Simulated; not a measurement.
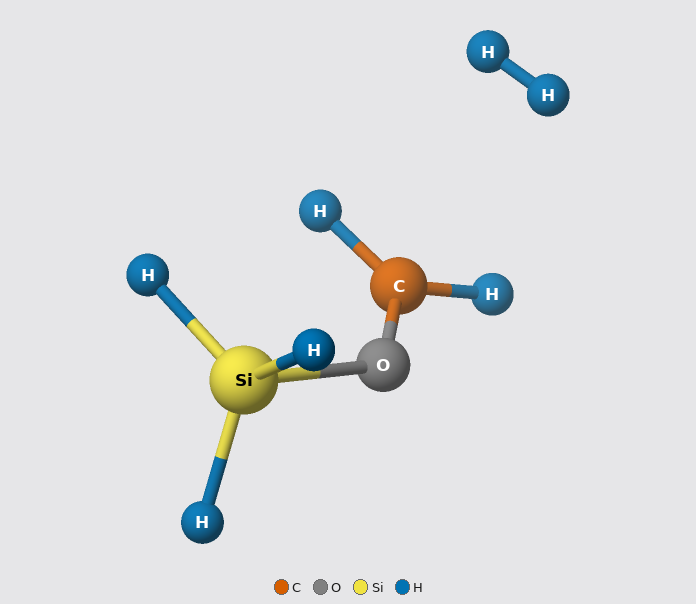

The species has charge +1 and is a spin singlet. Computed geometry: PBE0-D4/def2-TZVP optimisation. No frequency run is at hand to confirm it as a minimum. Level of theory: RKS B3LYP-D4/def2-TZVPP.

What does the calculation give?

The species is CH7OSi(+).
- dispersion correction: −17.7 kJ/mol

The B3LYP-D4/def2-TZVPP run behind this (10 atoms in its input) took 3.3 s of wall time on 2 threads of Arm Neoverse V1. The host was shared, and the program was a development build.
